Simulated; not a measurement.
Wannier-function calculation of NaScSe₂

- system: NaScSe₂ (4 atoms in the cell)
- method: maximally localised Wannier functions of HSE06 bands, plane waves, PAW (unnamed code)

The structure was built on a prototype by a generator; it need not be a known phase. The run did not end well. The geometry comes from this level: r2SCAN. It belongs to a series of runs on one base structure; here: anion p.

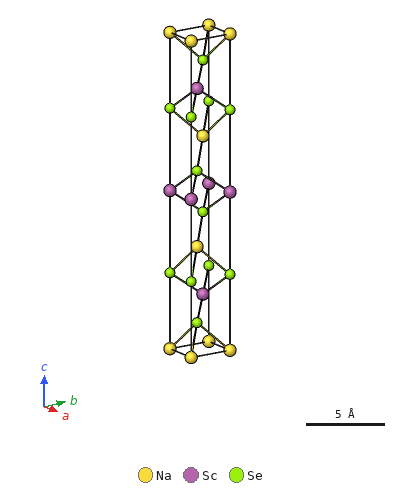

*The structure (ball-and-stick view of the cell 3 times as large as that of the calculation, set on its symmetry axes, seen slightly off an axis). An atom can appear more than once, as a periodic image.*

Near neighbours in the periodic cell (some may lie outside the picture): Na has 6 Se at 2.98 Å; Sc has 6 Se at 2.72 Å; Se has 3 Na at 2.98 Å and 3 Sc at 2.72 Å.

## Input file
```yaml
crystal:
  lattice:
    - [1.9633333131, 1.1335310168, 6.8793179273]
    - [-1.9633333131, 1.1335310168, 6.8793179273]
    - [0.0, -2.2670620336, 6.8793179273]
  atoms:
    - { symbol: Na, position: [1.0, 0.0, 0.0] }
    - { symbol: Sc, position: [0.5, 0.5, 0.5] }
    - { symbol: Se, position: [0.2398782094, 0.2398782094, 0.2398782094] }
    - { symbol: Se, position: [0.7601217906, 0.7601217906, 0.7601217906] }
kpoints:
  mp_grid: { grid: [6, 6, 6] }
  band_path:
    path:
      - [0.0, 0.0, 0.0]
      - [0.5, 0.5, 0.5]
      - [0.8152330741, 0.1847669259, 0.5]
      - [0.5, -0.1847669259, 0.1847669259]
      - [0.5, 0.0, 0.0]
      - [0.342383463, -0.342383463, 0.0]
      - [0.657616537, 0.0, 0.342383463]
      - [0.5, 0.0, 0.5]
      - [0.0, 0.5, 0.5]
    npoints: 1
hamiltonian:
  xc: hse06
scf:
  occupations: { method: fixed }
  n_extra_bands: 6
output:
  forces: false
  stress: false
  eigenvalues: true
  wannier:
    kmesh: [6, 6, 6]
    projections: [{ species: Se, l: p, shell: 4 }]
    minimise: true
    write_hr: true
    conv_tol: 1.0e-08
    max_iter: 3000
```

Run on 4 threads of AMD EPYC 7571, 16 GiB of memory available, shared host.

Run as:
```bash
dft run input.yaml --threads 4 --pin off --max-ram 3686MiB --backend cpu --events-out ev --progress --plain --runs-dir out
```

## Log
```
basis.fft_grid_basis auto: the FFT boxes are laid along the combinations [[1, 0, -1], [0, 1, -1], [0, 0, 1]] of the cell's own vectors, 3.927, 3.927 and 7.243 Å long. The dense box has 27×27×50 points. Along the cell's own vectors, as sized, it would have 50×50×50, 3.43 times as many. Of the 12 symmetry operations that the crystal satisfies within crystal.symmetry.tolerance (time reversal apart; of a slab, those that keep its plane) the dense box along the cell's own vectors carries 12, and the one as laid loses 8 of those. basis.fft_grid_basis: typed keeps the cell's own vectors: state it where this run's energies or levels are differenced outside the engine with another run's, or held beside a run that keeps those vectors.
scf.n_extra_bands = 6 over 26 filled bands (N_el = 52.0): the run solves 32 bands
Engine: dft, x86_64-unknown-linux-gnu
Pseudopotentials: kind: paw
Pseudopotential: Na, paw, valence charge 9, recommended cutoff 420 eV (normal), Na.paw
Pseudopotential: Sc, paw, valence charge 11, recommended cutoff 420 eV (normal), Sc.paw
Pseudopotential: Se, paw, valence charge 16, recommended cutoff 420 eV (normal), Se.paw
Functional definition: HSE06
  parameter a = 0.25
  parameter omega = 0.11/bohr
  exchange = pbe_x - a*pbe_x_sr(omega) + a*exact_x_sr(omega)
  correlation = pbe_c
davidson cushion auto → on  (no smearing: the cushion is to keep the highest requested band from converging to the state above it; pin scf.eigensolver.cushion to override)
Crystal: 4 atoms, lattice volume = 91.859 Å³
Basis set: ecut = 420 eV, 1793 PW (Γ), FFT grids on a1−a3, a2−a3, a3
Bands: 32, of which v1, the nominal top of the filled ones, is band 26 counted from 1 (25 counted from 0)
Symmetry: 12 space group operations
Space group: R-3m (ITA 166), of the structure as read, at distance tolerance 4.5e-5 Å
k-points: 32 of 216
Non-local potential: Na, projectors of the file, l = 0: 3, l = 1: 2, l = 2: 1
Non-local potential: Sc, projectors of the file, l = 0: 3, l = 1: 2, l = 2: 3, l = 3: 1
Non-local potential: Se, projectors of the file, l = 0: 2, l = 1: 2, l = 2: 3, l = 3: 1
PAW form: soft (Blöchl's): semilocal exchange-correlation on the pseudo side does not see the compensation charge
PAW frozen core: Na, regenerated for the run's functional, and the local potential with it (the file was generated under x = pbe(κ = 0.804, μ = 0.2195149727645171), c = pbe(β = 0.06672455060314922))
PAW frozen core: Sc, regenerated for the run's functional, and the local potential with it (the file was generated under x = pbe(κ = 0.804, μ = 0.2195149727645171), c = pbe(β = 0.06672455060314922))
PAW frozen core: Se, regenerated for the run's functional, and the local potential with it (the file was generated under x = pbe(κ = 0.804, μ = 0.2195149727645171), c = pbe(β = 0.06672455060314922))
PAW one-centre angular grid: Na, 110 points (default); XC on 96 Gauss nodes
PAW one-centre angular grid: Sc, 590 points (default); XC on 64 Gauss nodes
PAW one-centre angular grid: Se, 590 points (default); XC on 64 Gauss nodes
Initial density: superposition of atomic densities (neutral atoms: chi_scale 0, normalization atom), corrected by the library's trained network
Initial wavefunctions: pseudopotential atomic-orbital guess
Functional: x = pbe(κ = 0.804, μ = 0.2195149727645171), c = pbe(β = 0.06672455060314922), warm-up for x = pbe(κ = 0.804, μ = 0.2195149727645171) + 0.25 (exact − pbe) at short range (hse, ω = 0.20786987370883472 Å⁻¹), c = pbe(β = 0.06672455060314922); HSE06 as pw.x's `hse` composes it (authors' and Libxc's form: `xc: wpbeh`)
SCF iter   1: F=—  HF=-14566.736485 eV  |F-HF|=—  |Δ(HF+E_count)|=         —  Δρ=6.74e-4  dr2=4.59e-4  ethr=1.77e-3  ⟨swp⟩=6.4  Hψ=3912  notcnv=0
preconditioner: auto → none  [insulator: Δε(μ)=1.269 eV  Ē_g=7.874 eV  n_scr=28 (ndim 8)  ℏωp=15.5 eV  f_vac=0.048]
SCF iter   2: F=-14566.737200 eV  HF=-14566.737183 eV  |F-HF|=1.72e-5  |Δ(HF+E_count)|=   6.98e-4  Δρ=2.91e-4  dr2=1.02e-4  ethr=8.82e-7  ⟨swp⟩=4.2  Hψ=3932  notcnv=0
SCF 1 stopped early in 2 iterations: F = -14566.737200 eV  dr2 = 1.02e-4
  greatest PAW one-centre occupation: 1.000 electrons in one spin orbital (limit 2), on the Se atom at site 3 (counted from 0), in its partial waves of l = 2
Initial density: handed on by an earlier stage of this run
Initial wavefunctions: those handed on with the density
Functional: x = pbe(κ = 0.804, μ = 0.2195149727645171) + 0.25 (exact − pbe) at short range (hse, ω = 0.20786987370883472 Å⁻¹), c = pbe(β = 0.06672455060314922); HSE06 as pw.x's `hse` composes it (authors' and Libxc's form: `xc: wpbeh`)
Exchange kernel: α = 0.2500, screened, ω = 0.2079 Å⁻¹, Wigner–Seitz truncation, v(0) = 1046.7327 eV·Å³, q-mesh 6×6×6, nearest image of the exchange supercell L = 23.56 Å, pair-density grid 24×24×48, without the augmentation charges, whose exchange is taken in its separable form by FFT convolution over the k-point mesh (the finest that the files' search goes to), smooth part of the exact exchange by density-matrix convolution
Frozen-core exchange: fock
SCF iter   1: F=—  HF=-14570.711846 eV  |F-HF|=—  |Δ(HF+E_count)|=         —  Δρ=1.17e-2  dr2=2.98e-1  ethr=1.96e-6  ⟨swp⟩=8.4  Hψ=5212  notcnv=0
preconditioner: auto → none  [insulator: Δε(μ)=2.537 eV  Ē_g=9.796 eV  n_scr=28 (ndim 8)  ℏωp=15.5 eV  f_vac=0.047]
SCF iter   2: F=—  HF=-14570.676353 eV  |F-HF|=—  |Δ(HF+E_count)|=   3.55e-2  Δρ=9.29e-3  dr2=2.65e-1  ethr=1.96e-6  ⟨swp⟩=6.3  Hψ=4612  notcnv=0
SCF iter   3: F=—  HF=-14570.624658 eV  |F-HF|=—  |Δ(HF+E_count)|=   5.17e-2  Δρ=1.97e-3  dr2=6.28e-3  ethr=1.96e-6  ⟨swp⟩=5.0  Hψ=4136  notcnv=0
SCF iter   4: F=—  HF=-14570.639438 eV  |F-HF|=—  |Δ(HF+E_count)|=   1.48e-2  Δρ=1.35e-3  dr2=2.04e-3  ethr=1.96e-6  ⟨swp⟩=4.0  Hψ=3066  notcnv=0
SCF iter   5: F=—  HF=-14570.638849 eV  |F-HF|=—  |Δ(HF+E_count)|=   5.89e-4  Δρ=5.42e-4  dr2=1.66e-4  ethr=1.96e-6  ⟨swp⟩=4.0  Hψ=2846  notcnv=0
SCF iter   6: F=—  HF=-14570.639085 eV  |F-HF|=—  |Δ(HF+E_count)|=   2.36e-4  Δρ=1.66e-4  dr2=4.99e-5  ethr=2.59e-7  ⟨swp⟩=4.1  Hψ=2685  notcnv=0  defer=5
iter 7 solved again at ethr=7.10e-10 eV; its pass at ethr=8.93e-8 eV (dr2=3.69e-7 eV) is discarded
SCF iter   7: F=-14570.639075 eV  HF=-14570.639075 eV  |F-HF|=1.43e-7  |Δ(HF+E_count)|=   1.02e-5  Δρ=2.33e-5  dr2=3.79e-6  ethr=7.10e-10  ⟨swp⟩=4.0  Hψ=5623  notcnv=0
SCF 2 stopped early in 7 iterations: F = -14570.639075 eV  dr2 = 3.79e-6
hybrid outer 1: dexx = +1.773e-2 eV, tail = 1.11e-4 eV
Exchange kernel: α = 0.2500, screened, ω = 0.2079 Å⁻¹, Wigner–Seitz truncation, v(0) = 1046.7327 eV·Å³, q-mesh 6×6×6, nearest image of the exchange supercell L = 23.56 Å, pair-density grid 24×24×48, without the augmentation charges, whose exchange is taken in its separable form by FFT convolution over the k-point mesh (the finest that the files' search goes to), smooth part of the exact exchange by density-matrix convolution
Frozen-core exchange: fock
SCF iter   1: F=—  HF=-14570.639185 eV  |F-HF|=—  |Δ(HF+E_count)|=         —  Δρ=6.42e-5  dr2=2.37e-6  ethr=1.07e-6  ⟨swp⟩=3.2  Hψ=2448  notcnv=0
preconditioner: auto → none  [insulator: Δε(μ)=2.211 eV  Ē_g=9.422 eV  n_scr=28 (ndim 8)  ℏωp=15.5 eV  f_vac=0.054]
SCF iter   2: F=—  HF=-14570.639185 eV  |F-HF|=—  |Δ(HF+E_count)|=   2.31e-7  Δρ=2.56e-5  dr2=4.80e-7  ethr=4.27e-9  ⟨swp⟩=4.0  Hψ=3739  notcnv=0
iter 3 solved again at ethr=5.15e-11 eV; its pass at ethr=6.46e-10 eV (dr2=2.68e-8 eV) is discarded
SCF iter   3: F=—  HF=-14570.639185 eV  |F-HF|=—  |Δ(HF+E_count)|=   5.25e-8  Δρ=9.28e-6  dr2=1.31e-7  ethr=5.15e-11  ⟨swp⟩=2.3  Hψ=4687  notcnv=0
SCF iter   4: F=-14570.639186 eV  HF=-14570.639186 eV  |F-HF|=3.24e-8  |Δ(HF+E_count)|=   8.60e-7  Δρ=7.09e-6  dr2=4.33e-8  ethr=5.15e-11  ⟨swp⟩=5.2  Hψ=4030  notcnv=0  defer=6
SCF 3 converged in 4 iterations: F = -14570.639186 eV  dr2 = 4.33e-8
```

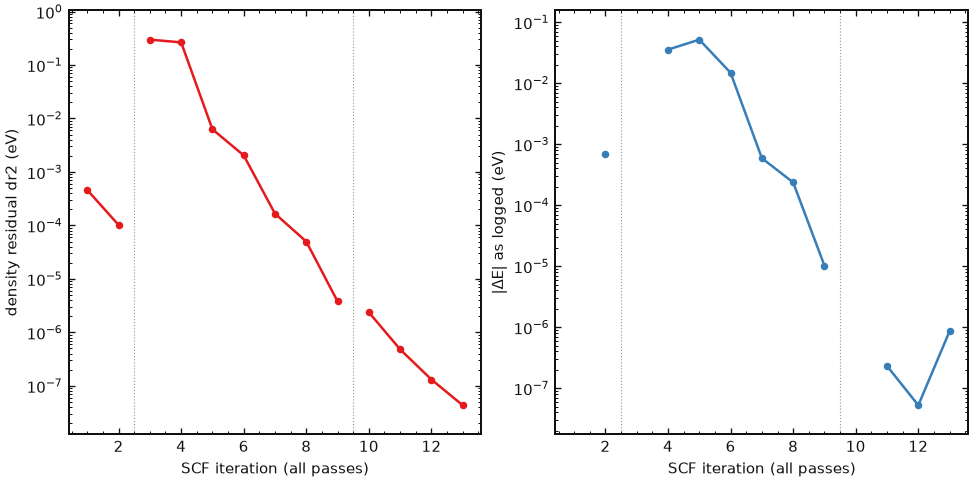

*Convergence of the self-consistent field: density residual dr2 and size of the energy change against the SCF iteration. The run starts with a semilocal functional; after that each stretch between dotted lines is one SCF of the hybrid functional between two exact rebuilds of the exchange operator by the outer loop. Early passes are stopped at a loose threshold.*

The passes take 2, 7 and 4 iterations.

```
hybrid outer 2: dexx = +1.101e-6 eV, tail = 1.32e-7 eV, Δε = 2.83e-3 eV (about 1.63e-4 eV left of the loop's levels)
NSCF: frozen V_eff on 9 k-points
```

## What the run reported

```json
{"quantity": "outcome", "value": "stopped at the time limit"}
{"quantity": "space group (tolerance 0.01 Å)", "value": "R-3m (166)"}
{"quantity": "wall time", "value": "3.9 min (CPU time 14 min)"}
{"quantity": "peak memory", "value": "2.6 GiB"}
```

## Diagnosis

The run was cut off by its time limit, so the output is incomplete.
